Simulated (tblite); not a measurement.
**Frequency calculation, with input and output: C4H4F4**

System: C4H4F4.
Method: GFN2-xTB harmonic vibrations, gas phase (tblite 0.8.0).

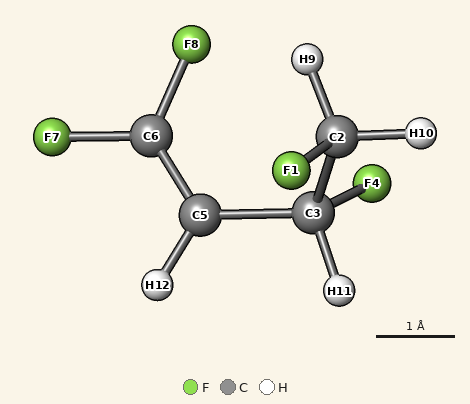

The structure as given in the input (ball-and-stick view, seen at a tilt; atoms are numbered from 1 in the order of the input). Bond lengths as drawn: C–C 1.32 to 1.54 Å, C–F 1.32 to 1.38 Å and C–H 1.08 to 1.10 Å.

### Key numbers

```json
{"quantity": "outcome", "value": "converged"}
{"quantity": "total energy", "value": "−802.8063 eV"}
{"quantity": "zero-point energy", "value": "47.2230 kcal/mol"}
{"quantity": "hardware", "value": "1 CPU thread, shared host"}
{"quantity": "peak memory", "value": "0.23 GiB"}
```

### Input file
```
{"job": {"kind": "ir", "xc": "GFN2-xTB", "basis": "xTB"}, "charge": 0, "multiplicity": 1}
F      1.641051     0.749073     1.328173
C      1.464842     0.300096     0.049631
C      0.398793    -0.804788     0.043113
F      0.382788    -1.349109    -1.223651
C     -0.967471    -0.300054     0.414952
C     -1.656654     0.544774    -0.330055
F     -2.864715     0.987377    -0.024071
F     -1.262341     1.081949    -1.471200
H      1.160035     1.150531    -0.566572
H      2.421754    -0.099155    -0.300382
H      0.697009    -1.610197     0.724770
H     -1.413893    -0.651183     1.329265
```

The first line tells a small driver script what to run in tblite; the rest is the geometry in Å.

Command:
```bash
OMP_NUM_THREADS=1 python <driver script> task.json out
```

### What the program printed
```
mode    cm-1     km/mol
  1      34.0      1.12
  2      62.2      6.11
  3     134.6      1.44
  4     151.4      6.52
  5     242.6     18.59
  6     335.9      2.73
  7     417.4      4.63
  8     460.6     16.73
  9     482.2     10.11
 10     550.4     26.61
 11     661.8     17.24
 12     786.1     23.65
 13     852.9     22.40
 14     936.9     47.25
 15    1005.8     22.44
 16    1049.5    103.22
 17    1070.5     27.76
 18    1115.6     54.97
 19    1161.6     99.00
 20    1189.6     75.15
 21    1248.3      5.69
 22    1260.2     88.50
 23    1300.7     26.58
 24    1315.0     12.70
 25    1440.7      2.23
 26    1762.8    270.20
 27    2932.8      9.50
 28    2962.9     13.73
 29    2975.2     16.53
 30    3132.7      4.11
```

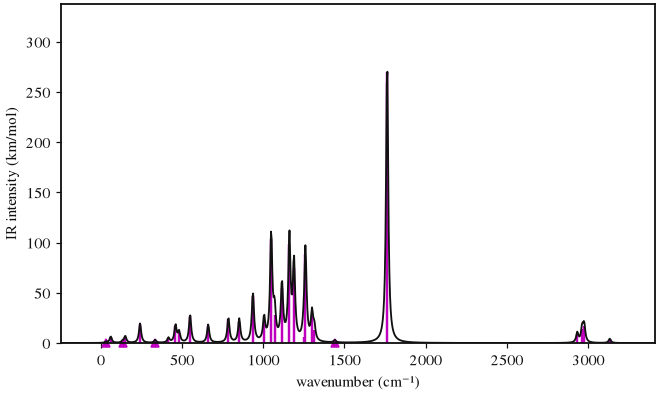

Harmonic infrared spectrum, unscaled: sticks (degenerate modes added up, dark ones marked on the axis) with a Lorentzian envelope of 16 cm⁻¹ full width, scaled to the tallest stick. 30 modes from 34 to 3133 cm⁻¹, none imaginary. The strongest line is at 1763 cm⁻¹ (270 km/mol).

Run time: the GFN2-xTB harmonic vibrations run behind this (12 atoms in its input) took 0.19 s of wall time on one thread of Arm Neoverse V2. The machine was shared with other jobs.
